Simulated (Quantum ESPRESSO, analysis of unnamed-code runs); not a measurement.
# SiC (P6_3mc):N_C-V_Si (Si site 1) basal, the line between charges 0/−1 (Quantum ESPRESSO), part 2 of 2

How strongly does a change of charge (0/−1) at N_C-V_Si (Si site 1) basal couple to the lattice of SiC (P6_3mc)? Model: a cell of 96 host atoms with 1 site emptied and 1 N put on a site of the host.

Quantum ESPRESSO 7.5; Quantum ESPRESSO plane-wave DFT, PBE, GBRV 1.5 PBE potentials; two charge states of a defect supercell and the line between their minima.

So far: Set-up; Relaxation at charge 0.

## Step 3: Relaxation at charge −1

Level of this step: Quantum ESPRESSO plane-wave DFT, PBE, GBRV 1.5 PBE potentials; relaxation of all atoms of a defect supercell at fixed charge in a uniform background (Quantum ESPRESSO).

The state with one electron more starts from the ideal cell with other random displacements.

Input file pw.in:

```
&CONTROL
  calculation = 'relax'
  prefix = 'pwscf'
  outdir = './tmp'
  pseudo_dir = './pseudo'
  tprnfor = .true.
  disk_io = 'low'
  nstep = 90
  forc_conv_thr = 0.00047
  etot_conv_thr = 0.0001
/
&SYSTEM
  ibrav = 0
  nat = 95
  ntyp = 3
  ecutwfc = 45
  ecutrho = 360
  nbnd = 200
  occupations = 'smearing'
  smearing = 'fd'
  degauss = 0.00073499
  nspin = 2
  starting_magnetization(1) = 0.125
  starting_magnetization(2) = 0.125
  starting_magnetization(3) = 0.1
  tot_magnetization = 2
  tot_charge = -1
  nosym = .true.
/
&ELECTRONS
  conv_thr = 1d-07
  electron_maxstep = 100
  mixing_beta = 0.3
/
&IONS
  ion_dynamics = 'bfgs'
/
ATOMIC_SPECIES
Si    28.0850 si_pbe_v1.uspp.F.UPF
C     12.0110 c_pbe_v1.2.uspp.F.UPF
N     14.0070 n_pbe_v1.2.uspp.F.UPF
CELL_PARAMETERS angstrom
   9.2789680292    5.3572145587    0.0000000000
  -9.2789680292    5.3572145587    0.0000000000
   0.0000000000    0.0000000000   10.1255594707
ATOMIC_POSITIONS crystal
Si     0.0002625336   -0.0002780875    0.5021165923
Si     0.1656726760    0.3332369338    0.4971602365
[... 42 atom lines left out ...]
C      0.3354140340    0.5023643344    0.4369858874
[... 4 atom lines left out ...]
Si     0.6655715697    0.3335755962    0.4983303426
[... 16 atom lines left out ...]
C      0.5027116287    0.3359646425    0.4364057207
[... 10 atom lines left out ...]
Si     0.5013170604    0.6649660405    0.7487614760
[... 8 atom lines left out ...]
C      0.4991339949    0.4998199288    0.6858532930
[... 3 atom lines left out ...]
N      0.6659658292    0.6686567579    0.4383048218
[... 3 atom lines left out ...]
C      0.8356921140    0.8338015933    0.9382891341
K_POINTS gamma
```

Started as:

```
$ OMP_NUM_THREADS=1 mpirun -n 4 pw.x -in pw.in > pw.out
```

What it wrote:

```text
[shortened: banners, details of potentials and solvers, and blank lines are left out]
[banner, memory and clock lines left out]
     gamma-point specific algorithms are used
     one sub-group per band group will be used
     bravais-lattice index     =            0
     lattice parameter (alat)  =      20.2473  a.u.
     unit-cell volume          =    6793.3555 (a.u.)^3
     number of atoms/cell      =           95
     number of atomic types    =            3
     number of electrons       =       382.00 (up: 192.00, down: 190.00)
     number of Kohn-Sham states=          200
     kinetic-energy cutoff     =      45.0000  Ry
     charge density cutoff     =     360.0000  Ry
     scf convergence threshold =      1.0E-07
     mixing beta               =       0.3000
     number of iterations used =            8  plain     mixing
     energy convergence thresh.=      1.0E-04
     force convergence thresh. =      4.7E-04
     Exchange-correlation= SLA  PW   PBE  PBE
                           (   1   4   3   4   0   0   0)
     nstep                     =           90
     crystal axes: (cart. coord. in units of alat)
               a(1) = (   0.866025   0.500000   0.000000 )
               a(2) = (  -0.866025   0.500000   0.000000 )
               a(3) = (   0.000000   0.000000   0.945040 )
     PseudoPot. # 1 for Si read from file:
     si_pbe_v1.uspp.F.UPF
     Pseudo is Ultrasoft + core correction, Zval =  4.0
[...]
PseudoPot. # 2 for C  read from file:
     c_pbe_v1.2.uspp.F.UPF
     Pseudo is Ultrasoft + core correction, Zval =  4.0
     PseudoPot. # 3 for N  read from file:
     n_pbe_v1.2.uspp.F.UPF
[...]
number of bfgs steps    =  10
     energy             old  =   -1011.5884621949 Ry
     energy             new  =   -1011.5884946817 Ry
     CASE: energy            _new < energy            _old
     new trust radius        =       0.0021356787 bohr
[...]
ATOMIC_POSITIONS (crystal)
Si               0.0001625617        0.0004621566        0.4999415231
[...]
Self-consistent Calculation
     iteration #  1     ecut=    45.00 Ry     beta= 0.30
     total energy              =   -1011.58850906 Ry
     estimated scf accuracy    <       0.00000958 Ry
     total magnetization       =     2.00 Bohr mag/cell
[...]
iteration #  8     ecut=    45.00 Ry     beta= 0.30
[...]
k = 0.0000 0.0000 0.0000 ( 17331 PWs)   bands (ev):
    -6.6647  -6.0334  -5.0779  -5.0055  -4.9023  -4.8815  -4.8758  -4.8266
[...]
k = 0.0000 0.0000 0.0000 ( 17331 PWs)   bands (ev):
    -6.6595  -6.0224  -5.0685  -4.9751  -4.8969  -4.8752  -4.8706  -4.7920
[...]
the spin up/dw Fermi energies are    10.7064   10.0824 ev
!    total energy              =   -1011.58850975 Ry
     estimated scf accuracy    <          2.7E-10 Ry
[...]
total magnetization       =     2.00 Bohr mag/cell
     absolute magnetization    =     2.20 Bohr mag/cell
     convergence has been achieved in   8 iterations
     Forces acting on atoms (cartesian axes, Ry/au):
     atom    1 type  1   force =    -0.00015353    0.00013091   -0.00005764
[...]
Total force =     0.002226     Total SCF correction =     0.000030
[...]
bfgs converged in  12 scf cycles and  11 bfgs steps
[...]
End of BFGS Geometry Optimization
     Final energy             =   -1011.5885097470 Ry
[...]
ATOMIC_POSITIONS (crystal)
Si               0.0001625617        0.0004621566        0.4999415231
```

The steps of the relaxation:

```
step  energy less that of the first step (eV)
   0                                   0.0000
   1                                  -1.2075
   2                                  -1.5844
   3                                  -1.7032
   4                                  -1.7941
   5                                  -1.8284
   6                                  -1.8447
   7                                  -1.8540
   8                                  -1.8567
   9                                  -1.8577
  10                                  -1.8582
  11                                  -1.8584
```

The atoms that moved most (Å):

```
atom      dx      dy      dz  length
 N91   0.022   0.258  -0.109   0.281
 C45  -0.150  -0.123  -0.045   0.199
 C67   0.144  -0.127  -0.039   0.196
 C87   0.003  -0.013   0.183   0.184
Si73   0.057   0.021  -0.053   0.081
Si76  -0.003   0.027   0.053   0.059
Si74  -0.053   0.012  -0.018   0.057
 C84   0.016   0.024   0.048   0.056
```

Levels next to the filling edge at the end (bands from 1, the run's own zero):

```
spin  band  energy (eV)  filled by count
  up   188        8.898              yes
  up   189        8.975              yes
  up   190        9.172              yes
  up   191        9.518              yes
  up   192        9.532              yes
  up   193       11.370               no
  up   194       11.375               no
  up   195       11.495               no
  up   196       11.550               no
  up   197       11.601               no
down   186        8.539              yes
down   187        8.961              yes
down   188        9.032              yes
down   189        9.055              yes
down   190        9.525              yes
down   191       10.510               no
down   192       10.511               no
down   193       11.373               no
down   194       11.380               no
down   195       11.512               no
```

From the first step to the last the energy fell by 1.858 eV, and the largest move was 0.28 Å (N91).

## Step 4: Single points along the line

The straight line between the two minima reduces the change of structure to one coordinate; points past both ends test how harmonic the wells are.

R(λ) = R₀ + λ (R₁ − R₀), centre of mass held: λ = 0 is the minimum of charge −1, λ = 1 that of charge 0. One of the runs, charge 0 at λ = 0:

Input file pw.in:

```
&CONTROL
  calculation = 'scf'
  prefix = 'pwscf'
  outdir = './tmp'
  pseudo_dir = './pseudo'
  tprnfor = .true.
  disk_io = 'low'
/
&SYSTEM
  ibrav = 0
  nat = 95
  ntyp = 3
  ecutwfc = 45
  ecutrho = 360
  nbnd = 199
  occupations = 'smearing'
  smearing = 'fd'
  degauss = 0.00073499
  nspin = 2
  starting_magnetization(1) = 0.125
  starting_magnetization(2) = 0.125
  starting_magnetization(3) = 0.1
  tot_magnetization = 1
  nosym = .true.
/
&ELECTRONS
  conv_thr = 1d-07
  electron_maxstep = 100
  mixing_beta = 0.3
  startingpot = 'file'
  startingwfc = 'file'
/
ATOMIC_SPECIES
Si    28.0850 si_pbe_v1.uspp.F.UPF
C     12.0110 c_pbe_v1.2.uspp.F.UPF
N     14.0070 n_pbe_v1.2.uspp.F.UPF
CELL_PARAMETERS angstrom
   9.2789680292    5.3572145587    0.0000000000
  -9.2789680292    5.3572145587    0.0000000000
   0.0000000000    0.0000000000   10.1255594707
ATOMIC_POSITIONS crystal
Si     0.0001625617    0.0004621566    0.4999415231
Si     0.1667907413    0.3334661905    0.5004261210
[... 42 atom lines left out ...]
C      0.3158691919    0.4989485074    0.4325145166
[... 4 atom lines left out ...]
Si     0.6651875090    0.3341657367    0.5003849469
[... 16 atom lines left out ...]
C      0.4986578655    0.3163407184    0.4325494614
[... 11 atom lines left out ...]
Si     0.6645158643    0.4993479410    0.7479885025
[... 7 atom lines left out ...]
C      0.4980876932    0.4984064236    0.7039500622
[... 3 atom lines left out ...]
N      0.6912299617    0.6915406812    0.4275683671
[... 3 atom lines left out ...]
C      0.8325816625    0.8329674029    0.9377806266
K_POINTS gamma
```

What it wrote:

```text
[shortened: banners, details of potentials and solvers, and blank lines are left out]
[banner, memory and clock lines left out]
     gamma-point specific algorithms are used
     one sub-group per band group will be used
     bravais-lattice index     =            0
     lattice parameter (alat)  =      20.2473  a.u.
     unit-cell volume          =    6793.3555 (a.u.)^3
     number of atoms/cell      =           95
     number of atomic types    =            3
     number of electrons       =       381.00 (up: 191.00, down: 190.00)
     number of Kohn-Sham states=          199
     kinetic-energy cutoff     =      45.0000  Ry
     charge density cutoff     =     360.0000  Ry
     scf convergence threshold =      1.0E-07
     mixing beta               =       0.3000
     number of iterations used =            8  plain     mixing
     Exchange-correlation= SLA  PW   PBE  PBE
                           (   1   4   3   4   0   0   0)
     crystal axes: (cart. coord. in units of alat)
[...]
total energy              =   -1011.73242682 Ry
     estimated scf accuracy    <       1.66093330 Ry
     total magnetization       =     1.00 Bohr mag/cell
[...]
iteration # 13     ecut=    45.00 Ry     beta= 0.30
[...]
k = 0.0000 0.0000 0.0000 ( 17331 PWs)   bands (ev):
    -6.7157  -6.0191  -5.0400  -5.0066  -4.8624  -4.8323  -4.8258  -4.8236
[...]
k = 0.0000 0.0000 0.0000 ( 17331 PWs)   bands (ev):
    -6.7016  -6.0102  -5.0466  -4.9907  -4.8230  -4.8229  -4.8224  -4.8064
[...]
the spin up/dw Fermi energies are     9.4409    9.4409 ev
!    total energy              =   -1012.29874024 Ry
     estimated scf accuracy    <       0.00000009 Ry
[...]
total magnetization       =     1.00 Bohr mag/cell
     absolute magnetization    =     2.70 Bohr mag/cell
     convergence has been achieved in  13 iterations
     Forces acting on atoms (cartesian axes, Ry/au):
     atom    1 type  1   force =    -0.00015209   -0.00079567    0.00310016
[...]
Total force =     0.098929     Total SCF correction =     0.000300
```

Energies over each state's relaxed minimum (eV):

```
   λ  Q (amu½ Å)  charge 0  charge −1
-0.4      -0.203    0.1958     0.0170
   0       0.000    0.1003     0.0000
 0.5       0.254    0.0251     0.0259
   1       0.508    0.0000     0.1036
 1.4       0.711    0.0162     0.2029
```

## Step 5: Configuration-coordinate diagram

Each curve is fitted by a parabola E = ½ Ω² Q² through its minimum; S = relaxation energy / ħΩ.

ΔQ = 0.508 amu½ Å, ΔR = 0.109 Å, modal mass 21.6 amu.

```
    state  ħΩ (meV)  relaxation energy (eV)     S  largest miss (meV)
 charge 0      57.0                   0.100  1.76                 0.3
charge −1      58.0                   0.104  1.79                 0.4
```

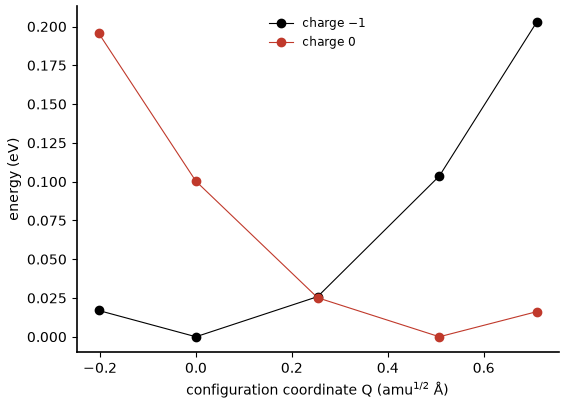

The computed points of both states, each from its own minimum.

## Step 6: Outcome

* ΔQ: 0.51 amu½ Å
* relaxation energy of charge 0: 0.10 eV
* relaxation energy of charge minus 1: 0.10 eV
* Huang–Rhys factor of charge minus 1: 1.8

What this shows: The change of charge moves the atoms by ΔQ = 0.51 amu½ Å, and the cell's lattice takes up 0.10 eV (charge 0) and 0.10 eV (charge −1). From the minimum of charge −1 to that of charge 0 the largest moves are 0.03 to 0.04 Å, by 3 C and 5 Si atoms, 2.1 to 3.1 Å from the defect's centre. These are differences at fixed charge from uncorrected cell energies; ions beyond the cell can't answer, so in an ionic host they are too small. A state holds opposite spins on neighbouring atoms (absolute moment well over the net one), so it is no pure spin state, and other spins weren't tried. No level is placed here, since that needs the host's edges and a correction. Limits: one start from small random displacements, which can miss a deeper distorted minimum; one cell of 95 atoms at the zone centre, images 10.1 Å apart; that one point can miss the host's band edges, so a level near an edge may be bound by the sampling alone; PBE makes the gap too small and tends to spread out bound carriers.

[Logs are printed without paths, hosts, clocks, repeated set-up lines and the standing remarks that a program may print on its own settings, such as how far it seeks lower states.]

[Hosts, paths, dates, database ids (printed as entryN), source tags and the programs' standing remarks are cut or masked in the printed files.]
